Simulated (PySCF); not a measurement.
# Excited-state calculation, with input and output: C$_{5}$H$_{8}$S

- system: C$_{5}$H$_{8}$S, SMILES C1=CSCCC1
- method: TDDFT PBE0/def2-SVPD, vertical, gas phase, core orbitals frozen in the response (PySCF 2.14.0)

The geometry comes from this level: GFN2-xTB.

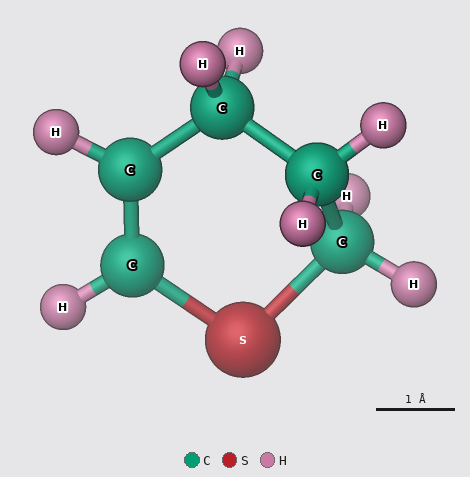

The structure as given in the input (ball-and-stick view, seen at a tilt). Bond lengths as drawn: C–C 1.33 to 1.53 Å, C–H 1.08 to 1.10 Å and C–S 1.75 to 1.82 Å.

## Input file
```
{"job": {"kind": "uv", "xc": "PBE0", "basis": "def2-SVPD", "nstates": 6, "ntriplets": 2}, "charge": 0, "multiplicity": 1}
C      1.290613    -0.609960    -0.404478
C      1.694442     0.564358     0.059770
S      0.671654     1.846471     0.667218
C     -0.962991     1.186097     0.202041
C     -1.045286    -0.304347     0.476546
C     -0.128539    -1.086875    -0.460288
H      2.035044    -1.299919    -0.777192
H      2.736281     0.838076     0.101402
H     -1.120048     1.403565    -0.854872
H     -1.684161     1.746345     0.795546
H     -2.077628    -0.635873     0.342200
H     -0.759474    -0.495264     1.513335
H     -0.496839    -1.006509    -1.489599
H     -0.153746    -2.146637    -0.193793
```

The first line tells a small driver script what to run in PySCF; the rest is the geometry in Å.

Launched with:
```bash
OMP_NUM_THREADS=1 python <driver script> task.json out
```

## The program's output
```
coarse grid: 12016 points
cycle   1  E = -592.8049815089  dE =  7.153e-01  |g| = 3.043e-01  |ddm| = 6.355e+00
cycle   2  E = -592.7998992511  dE =  5.082e-03  |g| = 3.476e-01  |ddm| = 1.241e+00
cycle   3  E = -592.8316312452  dE = -3.173e-02  |g| = 6.209e-02  |ddm| = 7.544e-01
cycle   4  E = -592.8325663971  dE = -9.352e-04  |g| = 2.769e-02  |ddm| = 2.317e-01
cycle   5  E = -592.8327614075  dE = -1.950e-04  |g| = 9.650e-03  |ddm| = 7.242e-02
cycle   6  E = -592.8327844078  dE = -2.300e-05  |g| = 2.078e-03  |ddm| = 2.724e-02
cycle   7  E = -592.8327855132  dE = -1.105e-06  |g| = 4.293e-04  |ddm| = 4.771e-03
final grid: 110768 points
cycle   8  E = -592.8991459607  dE = -3.158e-05  |g| = 8.620e-03  |ddm| = 1.242e-01
cycle   9  E = -592.8991275177  dE =  1.844e-05  |g| = 1.180e-02  |ddm| = 3.733e-02
cycle  10  E = -592.8991653985  dE = -3.788e-05  |g| = 1.115e-03  |ddm| = 2.572e-02
cycle  11  E = -592.8991657139  dE = -3.154e-07  |g| = 3.800e-04  |ddm| = 3.285e-03
cycle  12  E = -592.8991657495  dE = -3.560e-08  |g| = 6.952e-05  |ddm| = 9.719e-04
cycle  13  E = -592.8991657507  dE = -1.123e-09  |g| = 2.655e-05  |ddm| = 2.546e-04
cycle  14  E = -592.8991657508  dE = -1.842e-10  |g| = 4.806e-06  |ddm| = 6.375e-05
```

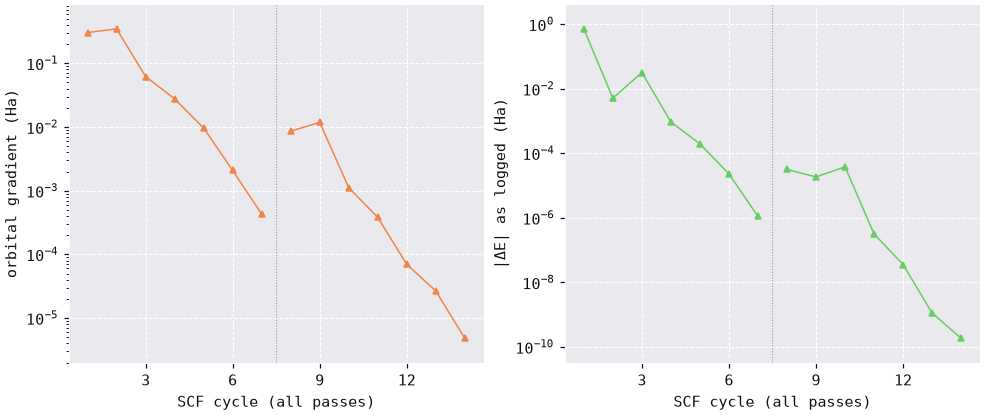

Convergence of the self-consistent field: orbital gradient and size of the energy change against the SCF cycle. The dotted line marks the change from a coarse to the final integration grid. The first 7 cycles use a coarse grid, the final grid takes over at cycle 8, and the field converges after 14 cycles in all.

```
converged SCF energy = -592.8991657508

Static polarisability (au): isotropic 76.695, principal 59.262 79.418 91.406

Singlet excitations
state   eV       nm        f      main configurations
  1   5.0915    243.5   0.03712   H->L 0.73, H->L+2 0.14, H->L+1 0.09
  2   5.5132    224.9   0.02795   H->L+2 0.80, H->L 0.14
  3   5.6609    219.0   0.08476   H->L+1 0.82, H->L 0.10
  4   6.2196    199.3   0.03451   H->L+3 0.91
  5   6.3766    194.4   0.01292   H->L+5 0.90
  6   6.4126    193.3   0.01556   H->L+4 0.83

Triplet excitations (Tamm-Dancoff, eV): 3.7573 4.9073
```

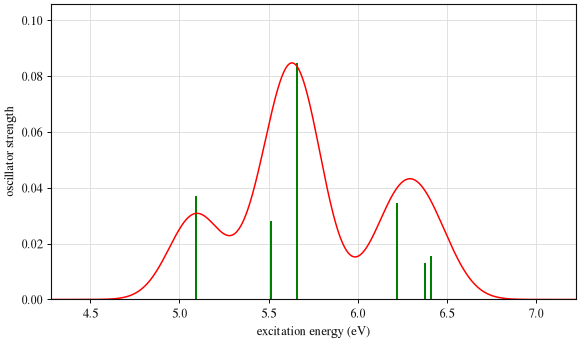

Computed excitations as sticks (degenerate states added up, dark ones marked on the axis), with a Gaussian envelope of 0.35 eV full width at half maximum, scaled to the tallest. Of the 6 states the lowest lies at 5.09 eV (f = 0.037); the strongest line is at 5.66 eV, or 219 nm (f = 0.085).

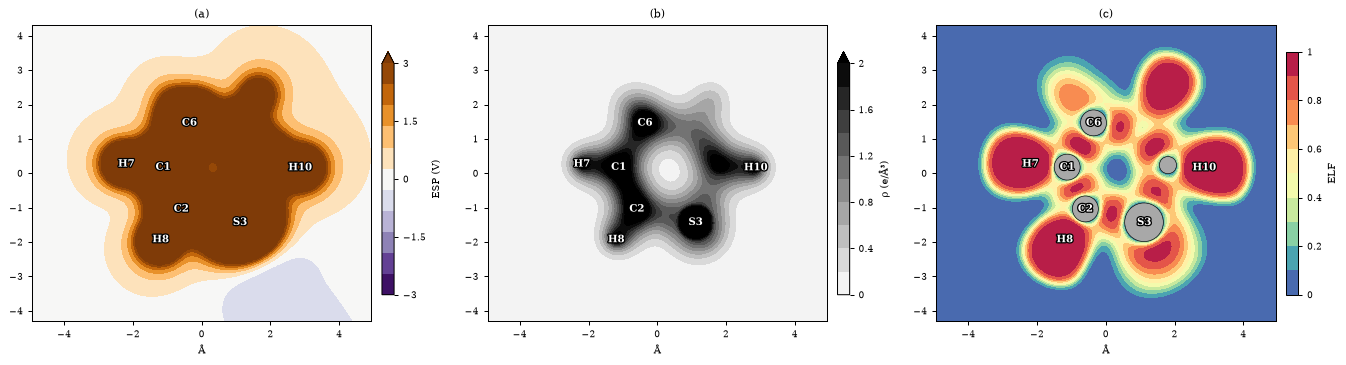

(a) molecular electrostatic potential; (b) electron density; (c) ELF on the plane of atoms C1, C2 and H8. Grey discs, where drawn, cover atomic cores. The section cuts through C, S and H sites. C–C (1.33 Å): ρ at the midpoint is about 2.3 e/Å³; the ELF peaks at about 0.90 between the atoms; a double or triple bond. C–S (1.75 Å): ρ is about 1.4 e/Å³ halfway; the ELF peaks at about 0.95 between the atoms (a shared electron pair).

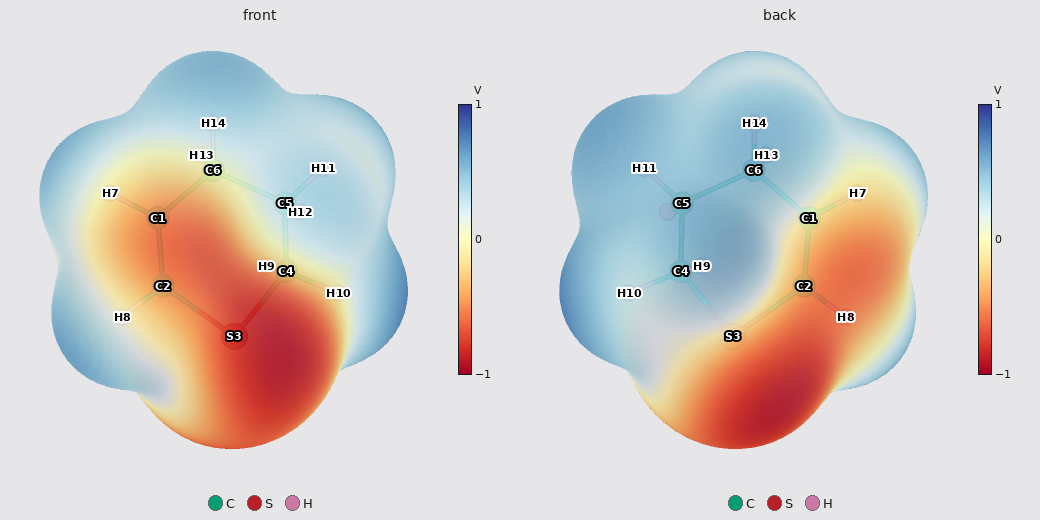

The molecular electrostatic potential painted on the density surface at 0.001 e/bohr³, seen at a tilt and from behind; the colour scale runs from red (negative) to blue (positive).

## Results in brief

```tsv
quantity	value
outcome	converged
total energy	−592.899166 hartree
HOMO	−5.94 eV
LUMO	0.20 eV
dipole moment	1.83 D
mean polarisability	76.70 a.u.
lowest singlet excitation	5.09 eV
hardware	1 CPU thread, shared host
wall time	26 s
peak memory	0.79 GiB
```

Hardware used: one thread of Arm Neoverse V1. The machine was shared with other jobs.
